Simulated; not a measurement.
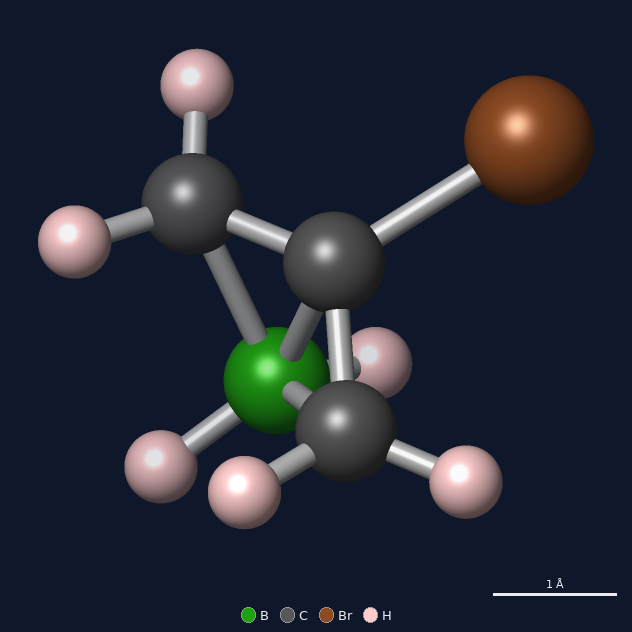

Starting geometry of the run.

Input file:

```yaml
crystal:
  periodic: [false, false, false]
  atoms:
    - {symbol: B, position_ang: [-0.919515, 0.143661, -0.248527]}
    - {symbol: C, position_ang: [-0.024594, -0.002471, 1.267553]}
    - {symbol: C, position_ang: [0.780822, 0.187006, 0.132250]}
    - {symbol: C, position_ang: [0.501283, -0.573651, -1.015230]}
    - {symbol: Br, position_ang: [1.654978, 1.852419, -0.083088]}
    - {symbol: H, position_ang: [-1.267010, 1.226313, -0.599478]}
    - {symbol: H, position_ang: [-1.676920, -0.775124, -0.193201]}
    - {symbol: H, position_ang: [-0.207147, -1.013181, 1.610463]}
    - {symbol: H, position_ang: [-0.034236, 0.769762, 2.023686]}
    - {symbol: H, position_ang: [0.373181, -1.643589, -0.909079]}
    - {symbol: H, position_ang: [0.884559, -0.228245, -1.964949]}
basis:
  gaussian: {orbitals: def2-SVP}
hamiltonian: {xc: {name: revPBE}, dispersion: d3bjatm}
md: {timestep: 1 fs, n_steps: 30, ensemble: nvt_nose_hoover, temperature: 1000, initial_velocities: maxwell_boltzmann, seed: 157}
```

It was started with:

```sh
dft run in.yaml --threads 4 --pin off --events-out ev --progress --plain --max-ram 10444MiB
```

Output (its end):

```
mean field -73911.25840543 eV, -2716.1886475494 hartree, gradient 1.4e-5 eV, S^2 0.000000; 1 other end points of the search recorded, 0 dependent functions left out
the calculation of the forces begins
reference -73911.25844979 eV, -2716.1886491795 hartree; 32, 32 occupied and 86, 86 virtual orbitals, 1321 factors
md step    30: t =    30.00 fs  T =   626.7 K  F+E_penalty+E_count = -73911.92453447 eV  E_kin = 0.729031 eV  conserved = -73911.21770034 eV  (30 SCF iters, 3 dispersion substeps)
Total energy: -73911.92457883 eV, -2716.2131289700 hartree
Atom 0 at    -1.144405     0.151388    -0.066098 Å, force     0.055378     0.263204    -0.112595 eV/Å
Atom 1 at    -0.123201    -0.055160     1.156934 Å, force     1.011745     0.049945     2.118411 eV/Å
Atom 2 at     0.759134     0.135385    -0.004431 Å, force     0.174435     1.201434     0.106506 eV/Å
Atom 3 at     0.552754    -0.743237    -1.037305 Å, force    -0.362284    -0.892744     2.259436 eV/Å
Atom 4 at     1.696054     1.902336    -0.069190 Å, force    -0.531880    -1.073549    -0.427750 eV/Å
Atom 5 at    -1.535550     1.266166    -0.448486 Å, force     0.331861    -0.622362     0.080649 eV/Å
Atom 6 at    -1.663897    -0.896187    -0.347225 Å, force    -0.539787    -0.056276    -0.154368 eV/Å
Atom 7 at    -0.027104    -1.080279     1.636212 Å, force    -0.324100     0.675136    -0.522125 eV/Å
Atom 8 at     0.104671     0.722015     1.930168 Å, force    -0.544114    -0.308823    -0.298092 eV/Å
Atom 9 at     0.320628    -1.753116    -0.624306 Å, force    -0.183705     0.300343    -0.575673 eV/Å
Atom 10 at     0.849434    -0.698805    -2.027241 Å, force     0.912450     0.463691    -2.474400 eV/Å
Dipole moment:     0.209110    -0.305123    -0.010422 e Å
```

Self-consistency was reached.

A run of the calculation behind this (11 atoms in its input) took 43 s of wall time on 4 threads of Arm Neoverse V1. The host was shared, and the program was a development build.
